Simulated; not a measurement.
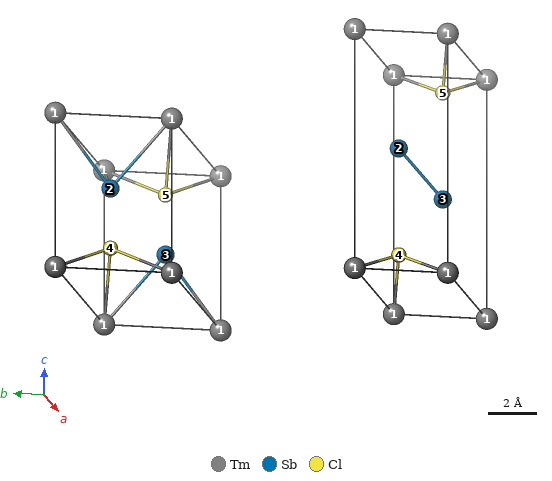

Two geometries of solid TmSb$_{2}$Cl$_{2}$ (a generated structure, set up in P-3m1) (coarse preliminary run), drawn at one scale. One is the start of a relaxation, the other its converged end. Style: ball-and-stick. Shown: the cell of the calculation, from a free direction.

Level of theory: DFT PBE, scalar-relativistic, plane waves, PAW; 4f electrons in the core of a trivalent norm-conserving potential. Set-up: plane-wave cutoff 690 eV; k-point mesh 6 × 6 × 2; occupations gaussian; smearing width 0.1 eV; no spin polarisation; cell and atoms relaxed; force threshold 0.04 eV/Å; at most 70 steps.

**Which of the two is the end point?**

The right one is the relaxed one. The largest moves relative to the cell, 1.59 Å, are those of Cl4 and Cl5. Cl4 goes along −c. Largest moves by element: Cl 1.59 Å, Sb 0.89 Å. Tm stays in place. Cell: a = b 4.915 → 3.927 Å (−20.1 %), c 7.714 → 11.960 Å (+55.0 %). Volume −1.0 %. Near-neighbour distances that change, for instance: Tm1–Sb2 3.939 → 5.607 Å, Sb2–Sb3 3.622 → 2.836 Å, Tm1–Cl4 3.468 → 2.720 Å. Bond angles that change, for instance: Tm1–Cl4–Tm1 90.2° → 92.4°, Cl4–Tm1–Cl4 90.2° → 92.4°, Cl4–Tm1–Cl5 89.8° → 87.6°. The space group stays P-3m1 (No. 164). After 22 accepted moves (24 points after the start) the energy has fallen by 1419 meV per atom. The largest force component goes from 2.1 to 0.0062 eV/Å. Pressure: −1.52 GPa at the start and 0.15 GPa at the end. At 2 points the geometry stayed and the basis and grid were re-selected for the new cell (energy shift of 35.1 meV per atom at most each time). The run took 3.7 min on 1 thread of Arm Neoverse V2, on a shared host, peak memory 0.51 GiB.

Limits of the set-up: the k-point mesh is coarse for a cell with partly filled bands.
